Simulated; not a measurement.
# States layer by layer in Na/Rh(110)

The density of states of Na/Rh(110), projected onto the atoms of each layer (PBE, 4 × 6 k-points in the plane). Symbols along the top name the layers, the dashed line is the Fermi level. The brightest or darkest 1 % of values share one colour.

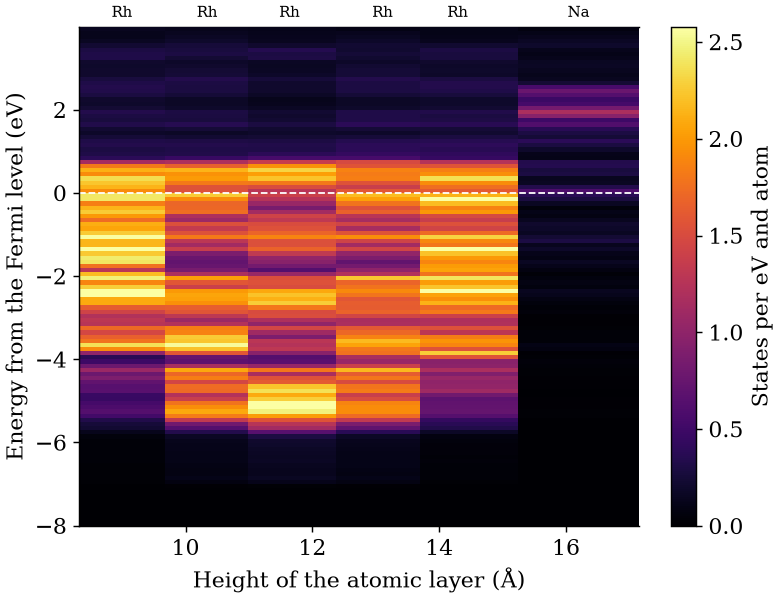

Within 1 eV of the Fermi level the Rh layer at 9.0 Å has the most states, 1.88 per eV and atom, and the Na layer at 16.2 Å (one atom a cell, where full layers have four) the fewest, 0.22. There is one Na atom to 40.8 Å² of surface. Na sits on the upper face alone, in hollows; whether it would rather sit elsewhere isn't told here. The lower face is bare.

Values given without a source come from calculations.

Cost of the run (relaxation of atoms and DOS, PBE, NaRh20, 21 atoms, k-mesh 4×6×1, cutoff 420 eV): 9.6 min of wall time on 8 threads of Arm Neoverse N1, shared host.
